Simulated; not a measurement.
# Band structure of WS₂ by PBEsol and HSE06

A single layer of WS₂ with a hexagonal cell, 3.1 Å from its lowest to its highest nuclei; a = 3.146 Å in the plane. The same cell and path were run with PBEsol and HSE06. Each set has its zero at its own valence-band top.

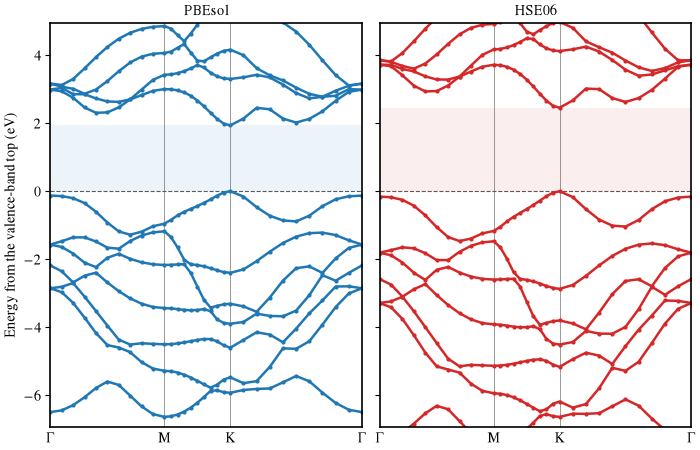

```
functional  gap on the path (eV)  smallest vertical gap (eV)  valence top  conduction bottom
    PBEsol                  1.94                        1.94            K                  K
     HSE06                  2.46                        2.46            K                  K
```

HSE06 gives the widest gap on this path, 2.46 eV, and PBEsol the narrowest, 1.94 eV: 0.52 eV apart. Both band edges stay at the same points. Spin–orbit coupling is left out.

Unless a measurement is named, the values are calculated.

What the underlying runs cost (SCF and bands, WS2, 3 atoms, cutoff 420 eV), all on 12 threads of Intel Xeon 6975P-C (Granite Rapids), shared host:

| level | k-mesh | wall time |
| --- | --- | --- |
| PBEsol | 12×12×1 | 13 s |
| HSE06 | 6×6×1 | 47 s |
